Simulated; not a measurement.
# Alloy of Li2O and Li2S (28 of 32 O sites exchanged), 96 atoms

Aim: relax the alloy cell and compare the gap by PBEsol and r²SCAN.

Method: density functional theory, PAW datasets, plane waves.

### 1 The starting cell

96 atoms (64 Li, 28 S, 4 O); a = 11.055 Å, b = 11.055 Å, c = 11.055 Å, α = 90.00°, β = 90.00°, γ = 90.00°. All atoms were shaken off their sites by about 0.02 Å along each axis.

Steps to follow: (2) PBEsol cell relaxation at the single k point (¼, ¼, ¼), on 1 × NVIDIA H100 80GB HBM3 with 2 threads of AMD EPYC 7R13; (3) r²SCAN single point at the single k point (¼, ¼, ¼), on 1 × NVIDIA H100 80GB HBM3 with 2 threads of AMD EPYC 7R13.

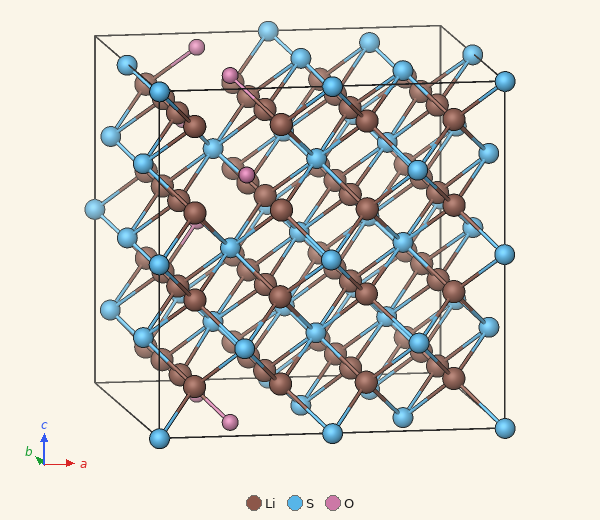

Start, viewed slightly off an axis; lithium brown, sulfur blue, oxygen pink. Atoms on faces are repeated.

### 2 Relaxing cell and atoms with PBEsol

File in.yaml:

```yaml
crystal:
  lattice:
    - [11.055412, 0.000000, 0.000000]
    - [0.000000, 11.055412, 0.000000]
    - [0.000000, 0.000000, 11.055412]
  atoms:
    - { symbol: Li, position: [0.373852, 0.123019, 0.125686] }
    - { symbol: Li, position: [0.377023, 0.124877, 0.626604] }
    - { symbol: Li, position: [0.374280, 0.623588, 0.124032] }
    - { symbol: Li, position: [0.372811, 0.625358, 0.625168] }
    - { symbol: Li, position: [0.875330, 0.123088, 0.126754] }
    - { symbol: Li, position: [0.876282, 0.124152, 0.625932] }
    - { symbol: Li, position: [0.873971, 0.621966, 0.125554] }
    - { symbol: Li, position: [0.874950, 0.626761, 0.624490] }
    - { symbol: Li, position: [0.130298, 0.374336, 0.119385] }
    - { symbol: Li, position: [0.126117, 0.374678, 0.621575] }
    - { symbol: Li, position: [0.124093, 0.876353, 0.119569] }
    - { symbol: Li, position: [0.125169, 0.875157, 0.625805] }
    - { symbol: Li, position: [0.623354, 0.373571, 0.124478] }
    - { symbol: Li, position: [0.622743, 0.376462, 0.624365] }
    - { symbol: Li, position: [0.625234, 0.875850, 0.125175] }
    - { symbol: Li, position: [0.623849, 0.873890, 0.627055] }
    - { symbol: Li, position: [0.126925, 0.127059, 0.374308] }
    - { symbol: Li, position: [0.125436, 0.122625, 0.875288] }
    - { symbol: Li, position: [0.127349, 0.625766, 0.376100] }
    - { symbol: Li, position: [0.128436, 0.624464, 0.875503] }
    - { symbol: Li, position: [0.622834, 0.126362, 0.377377] }
    - { symbol: Li, position: [0.624867, 0.126643, 0.875547] }
    - { symbol: Li, position: [0.624155, 0.623437, 0.372419] }
    - { symbol: Li, position: [0.625369, 0.623578, 0.873415] }
    - { symbol: Li, position: [0.125164, 0.124562, 0.125425] }
    - { symbol: Li, position: [0.126707, 0.126551, 0.625531] }
    - { symbol: Li, position: [0.123978, 0.623642, 0.123318] }
    - { symbol: Li, position: [0.125194, 0.625345, 0.623522] }
    - { symbol: Li, position: [0.622177, 0.123966, 0.123338] }
    - { symbol: Li, position: [0.624697, 0.122527, 0.623412] }
    - { symbol: Li, position: [0.626214, 0.624732, 0.124779] }
    - { symbol: Li, position: [0.625592, 0.628097, 0.624464] }
    - { symbol: Li, position: [0.376243, 0.372199, 0.372783] }
    - { symbol: Li, position: [0.375469, 0.374321, 0.876892] }
    - { symbol: Li, position: [0.377021, 0.876321, 0.377233] }
    - { symbol: Li, position: [0.375320, 0.872868, 0.875145] }
    - { symbol: Li, position: [0.877119, 0.375901, 0.371136] }
    - { symbol: Li, position: [0.874418, 0.376324, 0.874434] }
    - { symbol: Li, position: [0.875853, 0.873578, 0.374673] }
    - { symbol: Li, position: [0.874134, 0.872322, 0.876353] }
    - { symbol: Li, position: [0.374908, 0.376004, 0.124146] }
    - { symbol: Li, position: [0.376236, 0.374142, 0.628641] }
    - { symbol: Li, position: [0.376782, 0.876496, 0.126258] }
    - { symbol: Li, position: [0.376599, 0.875707, 0.626968] }
    - { symbol: Li, position: [0.876107, 0.380307, 0.121603] }
    - { symbol: Li, position: [0.874248, 0.371206, 0.623103] }
    - { symbol: Li, position: [0.874719, 0.874496, 0.125258] }
    - { symbol: Li, position: [0.873638, 0.869503, 0.625246] }
    - { symbol: Li, position: [0.373610, 0.126585, 0.376725] }
    - { symbol: Li, position: [0.377004, 0.127773, 0.872896] }
    - { symbol: Li, position: [0.373548, 0.624169, 0.374765] }
    - { symbol: Li, position: [0.373636, 0.623920, 0.874113] }
    - { symbol: Li, position: [0.875583, 0.124730, 0.376875] }
    - { symbol: Li, position: [0.876258, 0.127195, 0.872622] }
    - { symbol: Li, position: [0.875803, 0.624712, 0.377530] }
    - { symbol: Li, position: [0.872753, 0.624841, 0.873797] }
    - { symbol: Li, position: [0.123370, 0.374949, 0.375071] }
    - { symbol: Li, position: [0.122511, 0.374627, 0.874620] }
    - { symbol: Li, position: [0.125457, 0.875249, 0.375492] }
    - { symbol: Li, position: [0.123213, 0.870995, 0.877833] }
    - { symbol: Li, position: [0.623640, 0.378249, 0.374340] }
    - { symbol: Li, position: [0.622472, 0.377270, 0.874305] }
    - { symbol: Li, position: [0.625712, 0.876784, 0.375298] }
    - { symbol: Li, position: [0.627030, 0.874789, 0.876457] }
    - { symbol: S, position: [0.001683, 0.004246, 0.997973] }
    - { symbol: S, position: [0.000078, 0.001976, 0.499592] }
    - { symbol: S, position: [0.999889, 0.499245, 0.995740] }
    - { symbol: S, position: [0.000543, 0.499514, 0.497844] }
    - { symbol: S, position: [0.501987, 0.002265, 0.998307] }
    - { symbol: S, position: [0.498667, 0.002996, 0.498780] }
    - { symbol: S, position: [0.503238, 0.502193, 0.999967] }
    - { symbol: S, position: [0.498464, 0.501425, 0.499386] }
    - { symbol: S, position: [0.252712, 0.250567, 0.501515] }
    - { symbol: S, position: [0.751313, 0.247275, 0.997910] }
    - { symbol: S, position: [0.752024, 0.250459, 0.502256] }
    - { symbol: S, position: [0.748193, 0.750313, 0.998647] }
    - { symbol: S, position: [0.746072, 0.750030, 0.498806] }
    - { symbol: S, position: [0.247436, 0.000775, 0.250741] }
    - { symbol: S, position: [0.248335, 0.499112, 0.249653] }
    - { symbol: S, position: [0.249011, 0.500470, 0.747624] }
    - { symbol: S, position: [0.751847, 0.999683, 0.252165] }
    - { symbol: S, position: [0.748061, 0.000776, 0.750510] }
    - { symbol: S, position: [0.751021, 0.499722, 0.248589] }
    - { symbol: S, position: [0.752620, 0.499396, 0.750766] }
    - { symbol: S, position: [0.000880, 0.251868, 0.250074] }
    - { symbol: S, position: [0.999813, 0.248451, 0.751905] }
    - { symbol: S, position: [0.997769, 0.749721, 0.249942] }
    - { symbol: S, position: [0.998882, 0.747753, 0.750521] }
    - { symbol: S, position: [0.500024, 0.249842, 0.249552] }
    - { symbol: S, position: [0.502465, 0.252877, 0.751088] }
    - { symbol: S, position: [0.501457, 0.749428, 0.246941] }
    - { symbol: S, position: [0.499096, 0.749637, 0.750266] }
    - { symbol: O, position: [0.250959, 0.245979, 0.999043] }
    - { symbol: O, position: [0.248305, 0.752259, 0.999547] }
    - { symbol: O, position: [0.249385, 0.749250, 0.499327] }
    - { symbol: O, position: [0.253505, 0.000648, 0.751449] }
  symmetry: { detect: false }
kpoints:
  mp_grid: { grid: [1, 1, 1], shift: [0.25, 0.25, 0.25] }
hamiltonian:
  xc: pbesol
scf:
  occupations: { method: fermi_dirac, width: 0.01 }
relax:
  f_tol: 0.03
  max_steps: 80
  escape_saddle: false
  adjacent_minimum: "off"
  cell: { fix: [shape] }
output:
  forces: true
  eigenvalues: true
  populations: true
```

Started as:

```
> dft run in.yaml --threads 2 --pin off --max-ram 30400MiB --runs-dir r --events-out ev --progress --plain --backend cuda --devices 0, --max-vram 18GiB
```

Output:

```text
Pseudopotentials: kind: paw
Functional definition: PBEsol
  exchange = pbesol_x
  correlation = pbesol_c
Crystal: 96 atoms, lattice volume = 1351.216 Å³
Basis set: ecut = 420 eV, 26529 PW (Γ), exchange–correlation on 150×150×150 points (8 copies of the dense FFT grid, shifted against one another)
Bands: 288, of which v1, the nominal top of the filled ones, is band 192 counted from 1 (191 counted from 0)
Symmetry: 1 space group operations
k-points: 1
Non-local potential: Li, projectors of the file, l = 0: 3, l = 1: 2, l = 2: 1
Non-local potential: S, projectors of the file, l = 0: 2, l = 1: 2, l = 2: 2
Non-local potential: O, projectors of the file, l = 0: 2, l = 1: 2, l = 2: 1
PAW form: soft (Blöchl's): semilocal exchange-correlation on the pseudo side does not see the compensation charge
PAW frozen core: S, regenerated for the run's functional, and the local potential with it (the file was generated under x = pbe(κ = 0.804, μ = 0.2195149727645171), c = pbe(β = 0.06672455060314922))
PAW frozen core: O, regenerated for the run's functional, and the local potential with it (the file was generated under x = pbe(κ = 0.804, μ = 0.2195149727645171), c = pbe(β = 0.06672455060314922))
PAW one-centre angular grid: Li, 110 points (default); XC on 64 Gauss nodes
PAW one-centre angular grid: S, 110 points (default); XC on 64 Gauss nodes
PAW one-centre angular grid: O, 110 points (default); XC on 64 Gauss nodes
Initial density: superposition of atomic densities (neutral atoms: chi_scale 0, normalization atom), corrected by the library's trained network
Initial wavefunctions: pseudopotential atomic-orbital guess
Functional: x = pbesol(κ = 0.804, μ = 0.12345679012345678), c = pbesol(β = 0.046)
SCF iter   1: F=—  HF=-40131.951422 eV  |F-HF|=—  |Δ(HF+E_count)|=         —  Δρ=5.70e-3  dr2=5.21e-1  ethr=1.77e-3  ⟨swp⟩=6.0  Hψ=1224  notcnv=0  defer=72
preconditioner: auto → Resta (q_TF=auto, 2.212 Å⁻¹)  ε∞=3.3  [insulator: Δε(μ)=3.142 eV  Ē_g=10.581 eV  σ=0.010 eV  W_gap=1.00  n_scr=250 (ndim 8)  ℏωp=16.2 eV  f_vac=0.000  D(μ)=0.00/eV (n_scr^D=0)  ε∞_Penn≈3.3]
SCF iter   2: F=—  HF=-40131.771173 eV  |F-HF|=—  |Δ(HF+E_count)|=   1.80e-1  Δρ=1.90e-3  dr2=7.86e-2  ethr=1.36e-4  ⟨swp⟩=2.0  Hψ=465  notcnv=0  defer=91
[... 3 lines of SCF cycles left out ...]
SCF iter   6: F=—  HF=-40131.749665 eV  |F-HF|=—  |Δ(HF+E_count)|=   9.52e-4  Δρ=1.02e-5  dr2=2.04e-6  ethr=4.80e-9  ⟨swp⟩=2.0  Hψ=415  notcnv=0  defer=91
SCF iter   7: F=-40131.749666 eV  HF=-40131.749666 eV  |F-HF|=1.92e-8  |Δ(HF+E_count)|=   6.47e-7  Δρ=2.20e-6  dr2=6.09e-8  ethr=2.60e-11  ⟨swp⟩=14.0  Hψ=2037  notcnv=0
SCF 1 converged in 7 iterations: F = -40131.749666 eV  dr2 = 6.09e-8
relax step   1: F+E_penalty+E_count = -40131.74966598 eV  Δ(F+E_penalty+E_count) = +0.000e0 eV  max|allowed force component| = 1.013e0 eV/Å  Δτ_max = 0.0000 Å  P = +0.954 GPa  Ω = 1351.216 Å³  fix = [alpha, beta, gamma, b/a, c/a]  reactions: b/a -0.008, c/a +0.031 GPa; alpha +0.060, beta +0.099, gamma +0.046 GPa/rad  (7 SCF iters, dr2 threshold 1.00e-7 eV, accepted)
[... 12 lines left out ...]
relax step   2: F+E_penalty+E_count = -40133.99098929 eV  Δ(F+E_penalty+E_count) = -2.241e0 eV  max|allowed force component| = 2.667e-1 eV/Å  Δτ_max = 0.1949 Å  P = +0.305 GPa  Ω = 1351.565 Å³  energy of the carried Pulay correction = -9.108e-5 eV  fix = [alpha, beta, gamma, b/a, c/a]  reactions: b/a -0.094, c/a -0.079 GPa; alpha +0.052, beta +0.083, gamma +0.054 GPa/rad  (6 SCF iters, dr2 thresho [...]
[... 12 lines left out ...]
relax step   5: F+E_penalty+E_count = -40134.58399517 eV  Δ(F+E_penalty+E_count) = -8.735e-2 eV  max|allowed force component| = 2.067e-1 eV/Å  Δτ_max = 0.1954 Å  P = +0.208 GPa  Ω = 1358.041 Å³  energy of the carried Pulay correction = -1.776e-3 eV  fix = [alpha, beta, gamma, b/a, c/a]  reactions: b/a +0.057, c/a +0.060 GPa; alpha +0.214, beta +0.027, gamma +0.012 GPa/rad  (6 SCF iters, dr2 thresh [...]
[... 16 lines left out ...]
relax step  10: F+E_penalty+E_count = -40134.84287528 eV  Δ(F+E_penalty+E_count) = -5.459e-2 eV  max|allowed force component| = 1.252e-1 eV/Å  Δτ_max = 0.1462 Å  P = -0.024 GPa  Ω = 1373.052 Å³  energy of the carried Pulay correction = -5.651e-3 eV  fix = [alpha, beta, gamma, b/a, c/a]  reactions: b/a +0.096, c/a +0.231 GPa; alpha +0.458, beta +0.036, gamma +0.039 GPa/rad  (6 SCF iters, dr2 thresh [...]
[... 14 lines left out ...]
relax step  15: F+E_penalty+E_count = -40134.92933296 eV  Δ(F+E_penalty+E_count) = -1.642e-2 eV  max|allowed force component| = 1.281e-1 eV/Å  Δτ_max = 0.1950 Å  P = -0.000 GPa  Ω = 1376.693 Å³  energy of the carried Pulay correction = -6.584e-3 eV  fix = [alpha, beta, gamma, b/a, c/a]  reactions: b/a +0.051, c/a +0.343 GPa; alpha +0.432, beta +0.092, gamma +0.029 GPa/rad  (7 SCF iters, dr2 thresh [...]
[... 29 lines left out ...]
relax step  19: F+E_penalty+E_count = -40134.96334423 eV  Δ(F+E_penalty+E_count) = -6.937e-3 eV  max|allowed force component| = 4.950e-3 eV/Å  Δτ_max = 0.0000 Å  P = +0.008 GPa  Ω = 1377.660 Å³  fix = [alpha, beta, gamma, b/a, c/a]  reactions: b/a +0.030, c/a +0.361 GPa; alpha +0.453, beta +0.065, gamma +0.058 GPa/rad  stress off target by 8.22e-3 GPa on what of the cell is left free  SCF on the b [...]
SCF converged after 8 iterations
Free energy (F): -40134.963344 eV
Harris-Foulkes:  -40134.963344 eV  (|F-HF|=7.28e-12)
Internal energy: -40134.963344 eV  (E = F + TS)
E sigma→0 (E₀):  -40134.963344 eV
Fermi energy:    4.201867 eV
--- Per-component energies (eV) ---
  E_band       = -5602.567742
  E_kinetic    = 5159.574000
  E_local      = -13122.287018  (includes V_loc(G=0)·N_el)
  E_nonlocal   = -1127.292363
  E_hartree    = 4143.135452
  E_xc         = -3710.772689
  E_vxc        = -3766.266212  (∫ρ·V_xc dr)
  E_paw        = -18223.753835  (= ΣΔE_a)
  E_vpaw       = -1032.577698  (= ΣTr[D̂ρ^β])
  E_aug_tail   = 0.010639  (compensation charges beyond the density's cutoff)
  E_ewald      = -13255.453262
  E_core_change = 1.875732  (= ΣΔE_core)
  E_smearing   = -0.000000  (= −TS)
  E_closure    = 0.000000  (closes the sum)
  Σ components = -40134.963344   (vs F -40134.963344, Δ=0.00e0)
--- Forces (eV/Å), atoms counted from 1 ---
  atom   1  Li     0.00112736    -0.00012403    -0.00157498
  atom   2  Li     0.00016000     0.00076449     0.00001276
[... 22 atoms left out ...]
  atom  25  Li     0.00154780     0.00197072    -0.00030008
[... 8 atoms left out ...]
  atom  34  Li    -0.00043788    -0.00494986    -0.00017218
[... 6 atoms left out ...]
  atom  41  Li     0.00024120    -0.00050002     0.00255803
  atom  42  Li     0.00121735     0.00074064     0.00229500
[... 10 atoms left out ...]
  atom  53  Li    -0.00106802     0.00143894     0.00114064
[... 4 atoms left out ...]
  atom  58  Li    -0.00305984     0.00120233     0.00059624
[... 10 atoms left out ...]
  atom  69  S     -0.00170305     0.00144082    -0.00039330
[... 26 atoms left out ...]
  atom  96  O     -0.00340747     0.00073875    -0.00041385
  max |Σ_I F_I| component: 5.54e-6 eV/Å
--- Stress (GPa, compression-positive) ---
       -0.382864      -0.058176      -0.064948
       -0.058176       0.038483      -0.452560
       -0.064948      -0.452560       0.369028
  P = ⅓ Tr σ = 0.0082 GPa (0.082 kbar)
--- Band table (eV) ---
[... 1 line left out ...]
--- Relaxed structure (18 steps of the walk, 16 accepted, 1 SCFs on fresh bases) ---
  F+E_penalty+E_count = -40134.96334423 eV   max|allowed force component| = 4.950e-3 eV/Å   (the final SCF, on the basis selected at the relaxed cell)
  cell:  # Å, volume = 1377.6599 Å³
    - [11.127066276504058, -7.224518525136342e-113, -1.2497723681833646e-112]
    - [-7.224518525136342e-113, 11.127066276504058, 1.6470994124141917e-111]
    - [-1.2497723681833646e-112, 1.6470994124141917e-111, 11.127066276504058]
  atoms:
    - { symbol: Li, position: [0.359887129512131, 0.12091386490897671, 0.13184313290093833] }
    - { symbol: Li, position: [0.359679540913989, 0.09969030458270678, 0.639127703339311] }
[... 94 atoms left out; the next input holds them all, rounded ...]
--- Löwdin populations: 96 sites ---
  site symbol       q [e]
     0     Li      2.3455
     1     Li      2.3373
[... 94 atoms left out ...]
  spilling = 0.012960 (of n_electrons = 384.000000)
```

Run time: 73 s. Hardware: 1 × NVIDIA H100 80GB HBM3 with 2 threads of AMD EPYC 7R13, shared host; peak host memory 1.4 GiB.

Step by step (solves on a freshly chosen basis count as rows, and their energies jump a little):

| accepted step | energy change (eV) | largest force component (eV/Å) | SCF cycles | pressure (GPa) |
| --- | --- | --- | --- | --- |
| 1 | 0.000 | 1.013 | 7 | 0.95 |
| 2 | -2.241 | 0.267 | 6 | 0.31 |
| 3 | -2.642 | 0.071 | 6 | -0.08 |
| 4 | -2.747 | 0.149 | 7 | 0.02 |
| 5 | -2.834 | 0.207 | 6 | 0.21 |
| 6 | -2.946 | 0.191 | 6 | 0.02 |
| 7 | -2.992 | 0.146 | 9 | -0.02 |
| 8 | -3.039 | 0.154 | 6 | -0.04 |
| 9 | -3.093 | 0.125 | 6 | -0.02 |
| 10 | -3.129 | 0.034 | 9 | 0.00 |
| 11 | -3.145 | 0.034 | 7 | 0.00 |
| 12 | -3.163 | 0.060 | 7 | -0.01 |
| 13 | -3.180 | 0.128 | 7 | 0.00 |
| 14 | -3.205 | 0.020 | 6 | 0.01 |
| 15 | -3.205 | 0.034 | 8 | 0.00 |
| 16 | -3.207 | 0.005 | 6 | 0.00 |
| 17 | -3.214 | 0.005 | 8 | 0.01 |

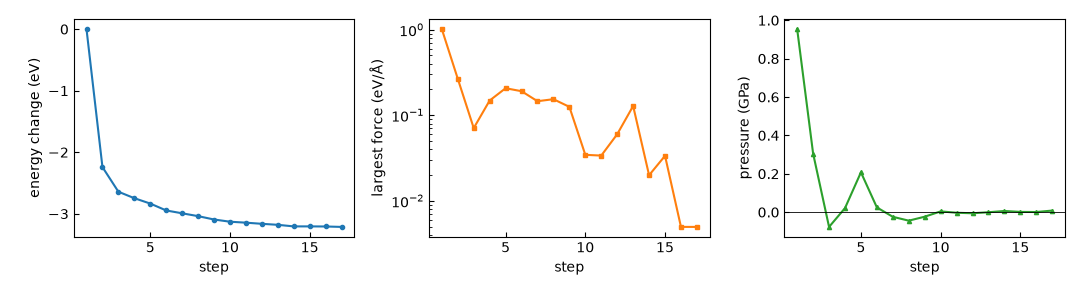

Energy, largest force component and pressure along the relaxation.

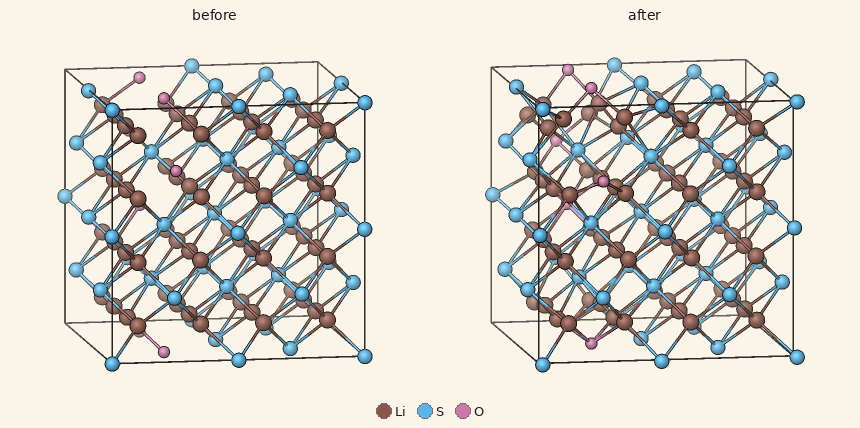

Before and after, at one scale.

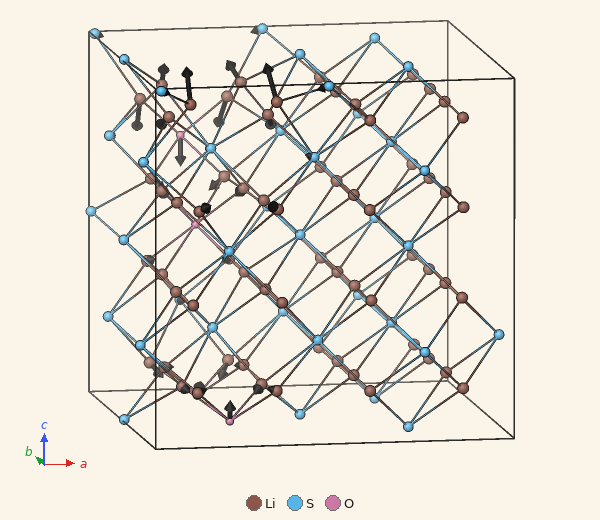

The relaxed cell; black arrows show the larger shifts of the atoms, drawn 1.9 times longer.

|  | before | after | change |
| --- | --- | --- | --- |
| a (Å) | 11.055 | 11.127 | +0.65 % |
| b (Å) | 11.055 | 11.127 | +0.65 % |
| c (Å) | 11.055 | 11.127 | +0.65 % |
| volume (Å³/atom) | 14.075 | 14.351 | +1.96 % |

Bond lengths by pair after relaxation (within a distance cut, which drops stretched bonds):

| pair | count | mean (Å) | spread (Å) | least | most |
| --- | --- | --- | --- | --- | --- |
| Li–O | 26 | 2.047 | 0.102 | 1.907 | 2.263 |
| Li–S | 224 | 2.439 | 0.050 | 2.271 | 2.675 |

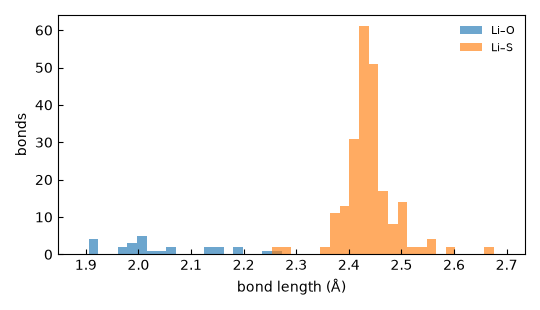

Spread of the bond lengths.

At the single k point (¼, ¼, ¼) the filled levels end at 2.404 eV and the empty ones begin at 5.999 eV, a spacing of 3.60 eV.

(Part 1 of 2 ends here.)
